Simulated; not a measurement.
**Si: from a guess to a relaxed structure**

The task: take a trial cell of Si to zero force and stress.

Computed with an electronic-structure code (DFT PBE, scalar-relativistic, plane waves, PAW, unless a step's input says otherwise).

## 1. Starting point

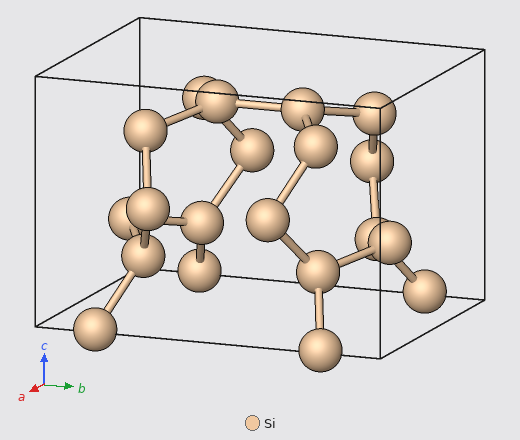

The starting structure, seen slightly off an axis (silicon light orange). Atoms on the faces are drawn again on the opposite ones. The cell drawn here is the conventional one.

Coordinates:

```
Si
1.0
     6.38430    0.00000    0.00000
     0.00000    4.28667    2.96099
     0.00000   -4.28667    2.96099
Si
8
Direct
  0.21898 0.51024 0.01683
  0.78102 0.01683 0.51024
  0.21898 0.01683 0.51024
  0.78102 0.51024 0.01683
  0.00000 0.83828 0.18569
  0.00000 0.18569 0.83828
  0.50000 0.20636 0.45410
  0.50000 0.45410 0.20636
```

A structure generator made this guess: 3-, 4-connected net of one element (Amm2, No. 38). The dimensions are guesses.

## 2. The guess as it stands, on a coarse mesh

Input file input.yaml:

```yaml
crystal:
  lattice:
    - [6.38429893, 0.0, 0.0]
    - [0.0, 4.28667401, 2.96099326]
    - [0.0, -4.28667401, 2.96099326]
  atoms:
    - { symbol: Si, position: [0.21897726, 0.51023861, 0.01683373] }
    - { symbol: Si, position: [0.78102274, 0.01683373, 0.51023861] }
    - { symbol: Si, position: [0.21897726, 0.01683373, 0.51023861] }
    - { symbol: Si, position: [0.78102274, 0.51023861, 0.01683373] }
    - { symbol: Si, position: [0.0, 0.83828013, 0.18568576] }
    - { symbol: Si, position: [0.0, 0.18568576, 0.83828013] }
    - { symbol: Si, position: [0.5, 0.20636464, 0.45410223] }
    - { symbol: Si, position: [0.5, 0.45410223, 0.20636464] }
basis:
  ecutwfc: 420
kpoints:
  mp_grid: { grid: [4, 4, 4] }
hamiltonian:
  xc: pbe
scf:
  occupations: { method: gaussian, width: 0.1 }
  lower_state_search: "off"
output:
  forces: true
  stress: true
  eigenvalues: true
```

Command:

```sh
> dft run input.yaml --threads 1 --pin off --max-ram 2560MiB --backend cpu --events-out ev --progress --plain --runs-dir out
```

The log of the run, cut to the lines that bear on the results:

```text
Warning: RAYON_NUM_THREADS=1 ignored (pool sized by the plan → 1); use --threads N
[...]
Pseudopotentials: kind: paw
Pseudopotential: Si, paw, valence charge 4, recommended cutoff 420 eV (normal), Si.paw
Functional definition: PBE
[...]
Crystal: 8 atoms, lattice volume = 162.069 Å³
Basis set: ecut = 420 eV, 3187 PW (Γ), exchange–correlation on 90×72×72 points (8 copies of the dense FFT grid, shifted against one another)
Bands: 24, of which v1, the nominal top of the filled ones, is band 16 counted from 1 (15 counted from 0)
Symmetry: 4 space group operations
Space group: Amm2 (ITA 38), of the structure as read, at distance tolerance 5.5e-5 Å
k-points: 21 of 64 (time reversal used)
[...]
Fermi energy:    6.091741 eV
[...]
--- Forces (eV/Å), atoms counted from 1 ---
  atom   1  Si     1.21186970     1.67975187    -0.50270138
  atom   2  Si    -1.21186970    -1.67975187    -0.50270138
  atom   3  Si     1.21186970    -1.67975187    -0.50270138
  atom   4  Si    -1.21186970     1.67975187    -0.50270138
  atom   5  Si    -0.00000000     4.35815831    -0.49614060
  atom   6  Si     0.00000000    -4.35815831    -0.49614060
  atom   7  Si     0.00000000     0.14390586     1.50157717
  atom   8  Si    -0.00000000    -0.14390586     1.50157717
[...]
--- Stress (GPa, compression-positive) ---
       35.465787       0.000000      -0.000000
        0.000000      13.201528      -0.000000
       -0.000000      -0.000000      25.476102
  P = ⅓ Tr σ = 24.7145 GPa (247.145 kbar)
--- Band table (eV; the first three rows and the last of 21) ---
[... band rows left out ...]
[...]
```

Run time: 7.2 s. Hardware: 1 thread of Arm Neoverse V2, shared host; peak memory 0.33 GiB.

The probe gives pressure 24.7 GPa, largest force 4.39 eV/Å, gap on this mesh none (metal). A cheap, loose relaxation comes first.

## 3. Coarse relaxation

input.yaml, as its differences from that of step 2:

```diff
@@ -27 +27,6 @@
   eigenvalues: true
+relax:
+  adjacent_minimum: "off"
+  f_tol: 0.04
+  max_steps: 70
+  cell: { stress_tol: 0.4 }
```

Command:

```sh
> dft run input.yaml --threads 1 --pin off --max-ram 2560MiB --backend cpu --events-out ev --progress --plain --runs-dir out
```

The log of the run:

```text
Warning: RAYON_NUM_THREADS=1 ignored (pool sized by the plan → 1); use --threads N
Engine: dft, aarch64-unknown-linux-gnu
[... 3 set-up lines as earlier in the session ...]
  parameter kappa = 0.804
  parameter beta = 0.06672455060314922
  exchange = pbe_x(kappa = kappa, mu = beta*pi^2/3)
  correlation = pbe_c(beta = beta)
Crystal: 8 atoms, lattice volume = 162.069 Å³
Basis set: ecut = 420 eV, 3187 PW (Γ), exchange–correlation on 90×72×72 points (8 copies of the dense FFT grid, shifted against one another)
Bands: 24, of which v1, the nominal top of the filled ones, is band 16 counted from 1 (15 counted from 0)
[... 2 set-up lines as earlier in the session ...]
k-points: 21 of 64 (time reversal used)
Non-local potential: Si, projectors of the file, l = 0: 2, l = 1: 2, l = 2: 2
PAW form: soft (Blöchl's): semilocal exchange-correlation on the pseudo side does not see the compensation charge
PAW one-centre angular grid: Si, 110 points (default); XC on 64 Gauss nodes
Initial density: superposition of atomic densities (neutral atoms: chi_scale 0, normalization atom), corrected by the library's trained network
Initial wavefunctions: pseudopotential atomic-orbital guess
Functional: x = pbe(κ = 0.804, μ = 0.2195149727645171), c = pbe(β = 0.06672455060314922)
SCF iter   1: F=—  HF=-5076.634266 eV  |F-HF|=—  |Δ(HF+E_count)|=         —  Δρ=4.79e-3  dr2=1.07e-1  ethr=1.77e-3  ⟨swp⟩=7.6  Hψ=3183  notcnv=0
preconditioner: auto → Kerker (q_TF=auto, 2.082 Å⁻¹)  [metal: Δε(μ)=0.031 eV  Ē_g=7.803 eV  σ=0.100 eV  W_gap=0.17  n_scr=22 (ndim 8)  ℏωp=16.5 eV  f_vac=0.008  D(μ)=3.06/eV (n_scr^D=20)]
SCF iter   2: F=—  HF=-5076.621812 eV  |F-HF|=—  |Δ(HF+E_count)|=   1.25e-2  Δρ=2.66e-3  dr2=3.28e-2  ethr=3.35e-4  ⟨swp⟩=1.0  Hψ=672  notcnv=0
SCF iter   3: F=—  HF=-5076.618428 eV  |F-HF|=—  |Δ(HF+E_count)|=   3.38e-3  Δρ=5.24e-4  dr2=1.02e-3  ethr=1.03e-4  ⟨swp⟩=2.2  Hψ=646  notcnv=0
SCF iter   4: F=—  HF=-5076.618779 eV  |F-HF|=—  |Δ(HF+E_count)|=   3.51e-4  Δρ=2.20e-4  dr2=4.20e-4  ethr=3.19e-6  ⟨swp⟩=2.2  Hψ=731  notcnv=0
SCF iter   5: F=—  HF=-5076.618908 eV  |F-HF|=—  |Δ(HF+E_count)|=   1.29e-4  Δρ=9.24e-5  dr2=4.63e-5  ethr=1.31e-6  ⟨swp⟩=2.2  Hψ=646  notcnv=0
SCF iter   6: F=—  HF=-5076.618950 eV  |F-HF|=—  |Δ(HF+E_count)|=   4.26e-5  Δρ=2.72e-5  dr2=2.88e-6  ethr=1.45e-7  ⟨swp⟩=2.2  Hψ=731  notcnv=0  defer=6
SCF iter   7: F=—  HF=-5076.618954 eV  |F-HF|=—  |Δ(HF+E_count)|=   4.05e-6  Δρ=9.35e-6  dr2=3.52e-7  ethr=9.01e-9  ⟨swp⟩=2.0  Hψ=740  notcnv=0  defer=6
SCF iter   8: F=-5076.618955 eV  HF=-5076.618954 eV  |F-HF|=6.01e-9  |Δ(HF+E_count)|=   2.88e-7  Δρ=2.41e-6  dr2=2.30e-8  ethr=3.13e-10  ⟨swp⟩=11.2  Hψ=2766  notcnv=0
SCF 1 converged in 8 iterations: F = -5076.618955 eV  dr2 = 2.30e-8
relax step   1: F+E_penalty+E_count = -5076.61895450 eV  Δ(F+E_penalty+E_count) = +0.000e0 eV  max|allowed force component| = 4.358e0 eV/Å  Δτ_max = 0.0000 Å  P = +24.714 GPa  Ω = 162.069 Å³  (8 SCF iters, dr2 threshold 1.00e-7 eV, accepted)
Crystal: 8 atoms, lattice volume = 175.583 Å³
Basis set: ecut = 420 eV, 3423 PW (Γ), exchange–correlation on 90×72×72 points (8 copies of the dense FFT grid, shifted against one another)
Initial density: handed on by an earlier stage of this run
Initial wavefunctions: those handed on with the density
iter 1 solved again at ethr=2.78e-3 eV; its pass at ethr=3.10e-3 eV (dr2=8.89e-1 eV) is discarded
SCF iter   1: F=—  HF=-5080.628730 eV  |F-HF|=—  |Δ(HF+E_count)|=         —  Δρ=1.58e-2  dr2=8.92e-1  ethr=2.78e-3  ⟨swp⟩=1.0  Hψ=3701  notcnv=0
preconditioner: auto → LDOS  [metal: Δε(μ)=0.030 eV  Ē_g=7.324 eV  σ=0.100 eV  W_gap=0.17  n_scr=24 (ndim 8)  ℏωp=15.9 eV  f_vac=0.010  D(μ)=4.86/eV (n_scr^D=28)  β→1.0]
SCF iter   2: F=—  HF=-5080.446829 eV  |F-HF|=—  |Δ(HF+E_count)|=   1.82e-1  Δρ=1.15e-2  dr2=5.20e-1  ethr=2.78e-3  ⟨swp⟩=3.2  Hψ=1142  notcnv=0
preconditioner: auto → Kerker (q_TF=auto, 2.054 Å⁻¹)  [metal: Δε(μ)=0.045 eV  Ē_g=7.413 eV  σ=0.100 eV  W_gap=0.25  n_scr=24 (ndim 8)  ℏωp=15.9 eV  f_vac=0.007  D(μ)=2.89/eV (n_scr^D=16)  β→0.5]
SCF iter   3: F=—  HF=-5080.347958 eV  |F-HF|=—  |Δ(HF+E_count)|=   9.89e-2  Δρ=3.05e-3  dr2=1.79e-2  ethr=1.62e-3  ⟨swp⟩=3.1  Hψ=1014  notcnv=0  defer=46
SCF iter   4: F=—  HF=-5080.350745 eV  |F-HF|=—  |Δ(HF+E_count)|=   2.79e-3  Δρ=5.07e-4  dr2=1.26e-3  ethr=5.59e-5  ⟨swp⟩=2.7  Hψ=816  notcnv=0  defer=46
SCF iter   5: F=—  HF=-5080.351116 eV  |F-HF|=—  |Δ(HF+E_count)|=   3.71e-4  Δρ=2.04e-4  dr2=1.93e-4  ethr=3.95e-6  ⟨swp⟩=2.8  Hψ=788  notcnv=0  defer=46
SCF iter   6: F=—  HF=-5080.351336 eV  |F-HF|=—  |Δ(HF+E_count)|=   2.20e-4  Δρ=6.32e-5  dr2=1.47e-5  ethr=6.02e-7  ⟨swp⟩=2.4  Hψ=808  notcnv=0  defer=46
SCF iter   7: F=—  HF=-5080.351370 eV  |F-HF|=—  |Δ(HF+E_count)|=   3.35e-5  Δρ=1.77e-5  dr2=1.08e-6  ethr=4.58e-8  ⟨swp⟩=2.0  Hψ=789  notcnv=0  defer=46
SCF iter   8: F=-5080.351372 eV  HF=-5080.351372 eV  |F-HF|=5.44e-8  |Δ(HF+E_count)|=   2.31e-6  Δρ=3.94e-6  dr2=6.65e-8  ethr=2.50e-9  ⟨swp⟩=11.9  Hψ=2750  notcnv=0
SCF 2 converged in 8 iterations: F = -5080.351372 eV  dr2 = 6.65e-8
relax step   2: F+E_penalty+E_count = -5080.35137224 eV  Δ(F+E_penalty+E_count) = -3.732e0 eV  max|allowed force component| = 2.597e0 eV/Å  Δτ_max = 0.1811 Å  P = +6.712 GPa  Ω = 175.583 Å³  energy of the carried Pulay correction = -1.981e-3 eV  (8 SCF iters, dr2 threshold 8.00e-7 eV, accepted)
Crystal: 8 atoms, lattice volume = 176.779 Å³
Basis set: ecut = 420 eV, 3443 PW (Γ), exchange–correlation on 90×72×72 points (8 copies of the dense FFT grid, shifted against one another)
iter 1 solved again at ethr=1.72e-3 eV; its pass at ethr=3.10e-3 eV (dr2=5.52e-1 eV) is discarded
SCF iter   1: F=—  HF=-5081.944987 eV  |F-HF|=—  |Δ(HF+E_count)|=         —  Δρ=1.36e-2  dr2=5.59e-1  ethr=1.72e-3  ⟨swp⟩=1.0  Hψ=3608  notcnv=0
preconditioner: auto → Kerker (q_TF=auto, 2.052 Å⁻¹)  [metal: Δε(μ)=0.012 eV  Ē_g=7.259 eV  σ=0.100 eV  W_gap=0.07  n_scr=24 (ndim 8)  ℏωp=15.8 eV  f_vac=0.005  D(μ)=3.39/eV (n_scr^D=20)]
SCF iter   2: F=—  HF=-5081.833717 eV  |F-HF|=—  |Δ(HF+E_count)|=   1.11e-1  Δρ=7.53e-3  dr2=1.66e-1  ethr=1.72e-3  ⟨swp⟩=1.0  Hψ=504  notcnv=0
SCF iter   3: F=—  HF=-5081.793049 eV  |F-HF|=—  |Δ(HF+E_count)|=   4.07e-2  Δρ=8.85e-4  dr2=1.67e-3  ethr=5.19e-4  ⟨swp⟩=2.6  Hψ=936  notcnv=0
SCF iter   4: F=—  HF=-5081.793249 eV  |F-HF|=—  |Δ(HF+E_count)|=   1.99e-4  Δρ=2.26e-4  dr2=2.64e-4  ethr=5.22e-6  ⟨swp⟩=2.3  Hψ=916  notcnv=0
SCF iter   5: F=—  HF=-5081.793319 eV  |F-HF|=—  |Δ(HF+E_count)|=   7.08e-5  Δρ=7.33e-5  dr2=1.95e-5  ethr=8.26e-7  ⟨swp⟩=3.0  Hψ=830  notcnv=0
SCF iter   6: F=—  HF=-5081.793337 eV  |F-HF|=—  |Δ(HF+E_count)|=   1.76e-5  Δρ=1.76e-5  dr2=1.17e-6  ethr=6.08e-8  ⟨swp⟩=2.1  Hψ=766  notcnv=0
SCF iter   7: F=-5081.793339 eV  HF=-5081.793339 eV  |F-HF|=1.07e-7  |Δ(HF+E_count)|=   1.63e-6  Δρ=4.57e-6  dr2=5.26e-8  ethr=2.50e-9  ⟨swp⟩=8.4  Hψ=2577  notcnv=0
SCF 3 converged in 7 iterations: F = -5081.793339 eV  dr2 = 5.26e-8
relax step   3: F+E_penalty+E_count = -5081.79333875 eV  Δ(F+E_penalty+E_count) = -1.442e0 eV  max|allowed force component| = 9.650e-1 eV/Å  Δτ_max = 0.1913 Å  P = +0.960 GPa  Ω = 176.779 Å³  energy of the carried Pulay correction = -2.149e-3 eV  (7 SCF iters, dr2 threshold 8.00e-7 eV, accepted)
[... 12 lines left out ...]
relax step   4: F+E_penalty+E_count = -5082.74554738 eV  Δ(F+E_penalty+E_count) = -9.522e-1 eV  max|allowed force component| = 1.413e0 eV/Å  Δτ_max = 0.1949 Å  P = -0.477 GPa  Ω = 173.489 Å³  energy of the carried Pulay correction = -1.685e-3 eV  (6 SCF iters, dr2 threshold 8.00e-7 eV, accepted)
[... 11 lines left out ...]
relax step   5: F+E_penalty+E_count = -5083.30741301 eV  Δ(F+E_penalty+E_count) = -5.619e-1 eV  max|allowed force component| = 4.938e-1 eV/Å  Δτ_max = 0.1954 Å  P = +0.160 GPa  Ω = 170.357 Å³  energy of the carried Pulay correction = -1.234e-3 eV  (6 SCF iters, dr2 threshold 8.00e-7 eV, accepted)
[... 11 lines left out ...]
relax step   6: F+E_penalty+E_count = -5083.53588007 eV  Δ(F+E_penalty+E_count) = -2.285e-1 eV  max|allowed force component| = 4.729e-1 eV/Å  Δτ_max = 0.1132 Å  P = -0.141 GPa  Ω = 172.022 Å³  energy of the carried Pulay correction = -1.475e-3 eV  (6 SCF iters, dr2 threshold 8.00e-7 eV, accepted)
[... 11 lines left out ...]
relax step   7: F+E_penalty+E_count = -5083.52954739 eV  Δ(F+E_penalty+E_count) = +6.333e-3 eV  max|allowed force component| = 7.773e-1 eV/Å  Δτ_max = 0.0686 Å  P = -0.224 GPa  Ω = 173.790 Å³  energy of the carried Pulay correction = -1.728e-3 eV  (6 SCF iters, dr2 threshold 8.00e-7 eV, rejected (line search))
[... 13 lines left out ...]
relax step   8: F+E_penalty+E_count = -5083.58900361 eV  Δ(F+E_penalty+E_count) = -5.312e-2 eV  max|allowed force component| = 1.033e-1 eV/Å  Δτ_max = 0.0334 Å  P = +0.088 GPa  Ω = 172.156 Å³  energy of the carried Pulay correction = -1.494e-3 eV  (8 SCF iters, accepted)
[... 11 lines left out ...]
relax step   9: F+E_penalty+E_count = -5083.62164769 eV  Δ(F+E_penalty+E_count) = -3.264e-2 eV  max|allowed force component| = 8.238e-3 eV/Å  Δτ_max = 0.0820 Å  P = -0.086 GPa  Ω = 172.997 Å³  energy of the carried Pulay correction = -1.615e-3 eV  (6 SCF iters, dr2 threshold 8.00e-7 eV, accepted)
Basis set: ecut = 420 eV, 3393 PW (Γ), exchange–correlation on 90×80×80 points (8 copies of the dense FFT grid, shifted against one another)
Initial wavefunctions: pseudopotential atomic-orbital guess (no wavefunctions were taken with the density)
iter 1 solved again at ethr=3.10e-7 eV; its pass at ethr=3.10e-3 eV (dr2=9.93e-5 eV) is discarded
SCF iter   1: F=—  HF=-5083.625365 eV  |F-HF|=—  |Δ(HF+E_count)|=         —  Δρ=8.40e-5  dr2=1.11e-6  ethr=3.10e-7  ⟨swp⟩=3.5  Hψ=4508  notcnv=0
SCF iter   2: F=—  HF=-5083.625410 eV  |F-HF|=—  |Δ(HF+E_count)|=   4.42e-5  Δρ=4.40e-6  dr2=4.75e-8  ethr=3.47e-9  ⟨swp⟩=2.0  Hψ=846  notcnv=0
SCF iter   3: F=—  HF=-5083.625410 eV  |F-HF|=—  |Δ(HF+E_count)|=   2.76e-8  Δρ=2.46e-6  dr2=2.58e-8  ethr=1.60e-11  ⟨swp⟩=8.7  Hψ=2607  notcnv=0
SCF iter   4: F=-5083.625410 eV  HF=-5083.625410 eV  |F-HF|=6.64e-11  |Δ(HF+E_count)|=   7.43e-9  Δρ=3.22e-7  dr2=2.49e-10  ethr=1.60e-11  ⟨swp⟩=3.5  Hψ=2057  notcnv=0
SCF 10 converged in 4 iterations: F = -5083.625410 eV  dr2 = 2.49e-10
relax step  10: F+E_penalty+E_count = -5083.62540953 eV  Δ(F+E_penalty+E_count) = -3.762e-3 eV  max|allowed force component| = 8.289e-3 eV/Å  Δτ_max = 0.0000 Å  P = -0.060 GPa  Ω = 172.997 Å³  stress off target by 2.40e-1 GPa  SCF on the basis re-selected at this cell (its energy is not comparable with the rows above)  (4 SCF iters)
basis re-selected at this cell: Δ(F+E_penalty+E_count) = -3.762e-3 eV, ΔP = +0.027 GPa vs the last step (what re-selecting the basis moved, of the pressure what is left beyond the Pulay correction that the steps carried, after the strain that the cell walked since its last selection, with what the two solves' SCF thresholds leave and, on support functions, any second-order correction that the steps lacked; it is no measure of the basis error at this ecutwfc). The dense FFT grid was sized anew with the basis: this SCF ran on 45×40×40 points, the steps before it on 45×36×36, so part of this shift can come from that change (see relax.cell in the input reference). This SCF's stress stands 2.40e-1 GPa from its target on what of the cell is left free (relax.cell.stress_tol is 4.00e-1 GPa) and its largest allowed force component is 8.29e-3 eV/Å (relax.f_tol is 4.00e-2 eV/Å): within both
SCF converged after 4 iterations
Free energy (F): -5083.625410 eV
Harris-Foulkes:  -5083.625410 eV  (|F-HF|=6.64e-11)
Internal energy: -5083.612648 eV  (E = F + TS)
E sigma→0 (E₀):  -5083.619029 eV
Entropy (-TS):   -0.012761 eV (-1.595 meV/atom)
Fermi energy:    5.827787 eV
--- Per-component energies (eV) ---
  E_band       = 13.505115
  E_kinetic    = 319.585848
  E_local      = -331.127155  (includes V_loc(G=0)·N_el)
  E_nonlocal   = 206.405108
  E_hartree    = 104.571770
  E_xc         = -440.693299
  E_vxc        = -372.642078  (∫ρ·V_xc dr)
  E_paw        = -4100.149716  (= ΣΔE_a)
  E_vpaw       = -17.860254  (= ΣTr[D̂ρ^β])
  E_aug_tail   = 0.000052  (compensation charges beyond the density's cutoff)
  E_ewald      = -842.205258
  E_smearing   = -0.012761  (= −TS)
  E_closure    = 0.000000  (closes the sum)
  Σ components = -5083.625410   (vs F -5083.625410, Δ=0.00e0)
--- Forces (eV/Å), atoms counted from 1 ---
  atom   1  Si    -0.00073165    -0.00828880     0.00093557
  atom   2  Si     0.00073165     0.00828880     0.00093557
  atom   3  Si    -0.00073165     0.00828880     0.00093557
  atom   4  Si     0.00073165    -0.00828880     0.00093557
  atom   5  Si     0.00000000    -0.00118821    -0.00647469
  atom   6  Si    -0.00000000     0.00118821    -0.00647469
  atom   7  Si     0.00000000    -0.00033168     0.00460061
  atom   8  Si    -0.00000000     0.00033168     0.00460061
  max |Σ_I F_I| component: 5.87e-6 eV/Å
--- Stress (GPa, compression-positive) ---
       -0.043334      -0.000000      -0.000000
       -0.000000      -0.240061       0.000000
       -0.000000       0.000000       0.104377
  P = ⅓ Tr σ = -0.0597 GPa (-0.597 kbar)
--- Band table (eV; the first three rows and the last of 21) ---
  k-point 0: bands = ["-6.7364", "-3.8124", "-2.9443", "-2.5550", "-2.4407", "-0.8104", "0.2408", "0.8790", "1.2391", "1.2732", "1.3536", "2.0280", "3.7873", "4.2501", "4.3095", "4.9275", "5.8848", "6.3167", "7.6470", "7.9630", "8.1184", "9.1552", "9.2684", "9.7608"]
  k-point 1: bands = ["-6.4488", "-4.3086", "-3.4563", "-2.6697", "-1.7550", "-0.6636", "-0.5981", "0.5933", "0.8501", "1.6023", "2.9029", "3.0109", "3.6029", "3.8146", "3.8196", "5.5816", "6.3515", "6.6947", "7.7091", "7.7263", "8.5647", "8.8483", "9.0501", "9.1172"]
  k-point 2: bands = ["-5.6074", "-5.6071", "-2.8126", "-2.8116", "-1.8674", "-1.8653", "0.4063", "0.4189", "1.2786", "1.2932", "3.4376", "3.4400", "3.4718", "3.4738", "5.2874", "5.2908", "7.1656", "7.1687", "7.8834", "7.8871", "7.9040", "7.9068", "8.0124", "8.0186"]
  k-point 20: bands = ["-5.2220", "-5.2214", "-3.6219", "-3.6216", "-1.9640", "-1.9633", "0.3204", "0.3205", "1.6545", "1.6545", "3.8057", "3.8058", "4.5248", "4.5254", "5.0576", "5.0579", "7.0293", "7.0294", "7.2075", "7.2081", "8.2960", "8.2961", "8.4684", "8.4687"]
--- Relaxed structure (9 steps of the walk, 8 accepted, 1 SCFs on fresh bases) ---
  F+E_penalty+E_count = -5083.62540953 eV   max|allowed force component| = 8.289e-3 eV/Å   (the final SCF, on the basis selected at the relaxed cell)
  cell:  # Å, volume = 172.9971 Å³
    - [6.170095572896302, -2.391880676910457e-17, -3.9035359213174183e-19]
    - [-1.6241088147583255e-17, 4.575986058503893, 3.0636006667839872]
    - [1.5879001607466042e-17, -4.575986058503893, 3.0636006667839872]
  atoms:
    - { symbol: Si, position: [0.2500110631162022, 0.4681777614184689, -0.03356007289976226] }
    - { symbol: Si, position: [0.7499889368837979, -0.03356007289976226, 0.4681777614184689] }
    - { symbol: Si, position: [0.2500110631162022, -0.03356007289976226, 0.4681777614184689] }
    - { symbol: Si, position: [0.7499889368837979, 0.4681777614184689, -0.03356007289976226] }
    - { symbol: Si, position: [-3.1483164007430117e-19, 0.8401649848063819, 0.09673322647001437] }
    - { symbol: Si, position: [6.4566251786954494e-18, 0.09673322647001437, 0.8401649848063819] }
    - { symbol: Si, position: [0.5, 0.33793626385283415, 0.5945075878333563] }
    - { symbol: Si, position: [0.5, 0.5945075878333563, 0.33793626385283415] }
```

Wall time 85 s (1 thread of Arm Neoverse V2, shared host); peak memory 0.36 GiB.

The steps of the relaxation:

| step | energy from step 1 (eV/cell) | largest force component (eV/Å) | pressure (GPa) | volume (Å³) |
| --- | --- | --- | --- | --- |
| 1 | 0.0000 | 4.3582 | 24.71 | 162.07 |
| 2 | -3.7324 | 2.5969 | 6.71 | 175.58 |
| 3 | -5.1744 | 0.9650 | 0.96 | 176.78 |
| 4 | -6.1266 | 1.4133 | -0.48 | 173.49 |
| 5 | -6.6885 | 0.4938 | 0.16 | 170.36 |
| 6 | -6.9169 | 0.4729 | -0.14 | 172.02 |
| 7 | -6.9106 | 0.7773 | -0.22 | 173.79 |
| 8 | -6.9700 | 0.1033 | 0.09 | 172.16 |
| 9 | -7.0027 | 0.0082 | -0.09 | 173.00 |
| 10 | -7.0065 | 0.0083 | -0.06 | 173.00 |

Step 1 is the start. Step 10 repeats the geometry before it on a plane-wave basis chosen anew for that cell, so its energy need not be comparable with the rows above. Step 7 was tried and not accepted.

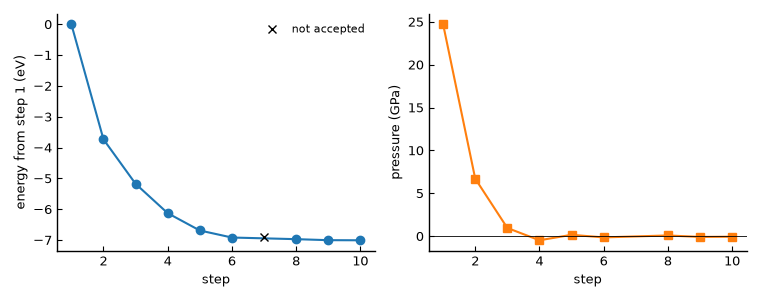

Energy and pressure along the relaxation.

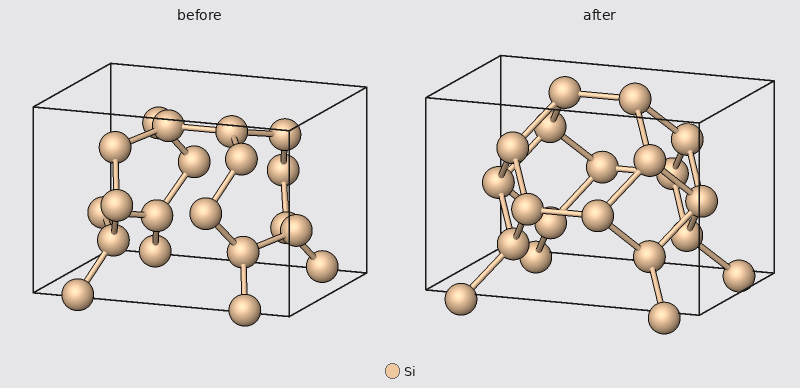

The structure before (left) and after (right) the relaxation, drawn at the same scale.

Lengths and angles in the start's conventional setting:

|  | before | after | change |
| --- | --- | --- | --- |
| a (Å) | 6.384 | 6.170 | -3.4 % |
| b (Å) | 8.573 | 9.152 | +6.7 % |
| c (Å) | 5.922 | 6.127 | +3.5 % |
| volume (Å³/atom) | 20.26 | 21.62 | +6.7 % |
| shortest distance (Å) | 2.118 | 2.348 | +10.9 % |
| space group (0.01 Å) | Amm2 | Cmcm | changed |

(Continued in part 2 of 2.)
